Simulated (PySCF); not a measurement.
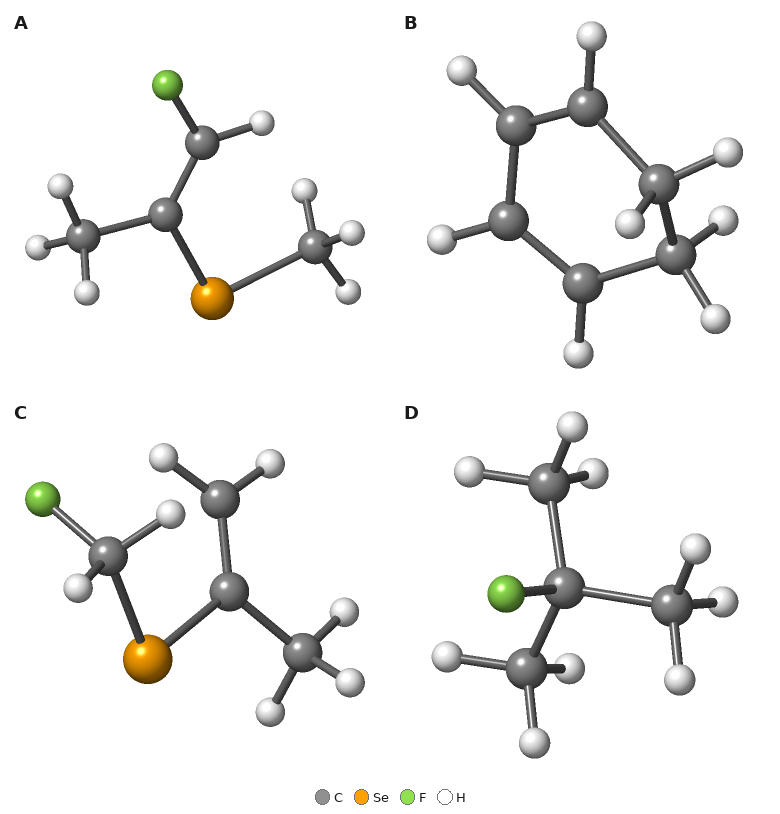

Source: calculation with PySCF.

```xyz
13
charge 0, multiplicity 1
C     2.2759    0.2977    0.1970
Se    0.8888   -0.9643    0.6731
C    -0.5923   -0.2089   -0.2490
C    -1.8716   -0.9633   -0.0660
C    -0.5031    0.8936   -0.9982
F    -1.5704    1.3986   -1.6301
H     2.4549    0.2962   -0.8871
H     3.1854   -0.0386    0.7123
H     2.0193    1.3084    0.5435
H    -2.6893   -0.4629   -0.6010
H    -1.7820   -1.9921   -0.4510
H    -2.1415   -1.0329    0.9999
H     0.3979    1.4829   -1.1745
```

Which panel shows the molecule in this file?

Answer. A. The file holds C4H7FSe, `C[Se]/C(C)=C/F`.

Time and hardware: 4 timed runs behind this (inputs of 13 to 14 atoms) took 18 to 66 s of wall time each, on one thread (processor not recorded).
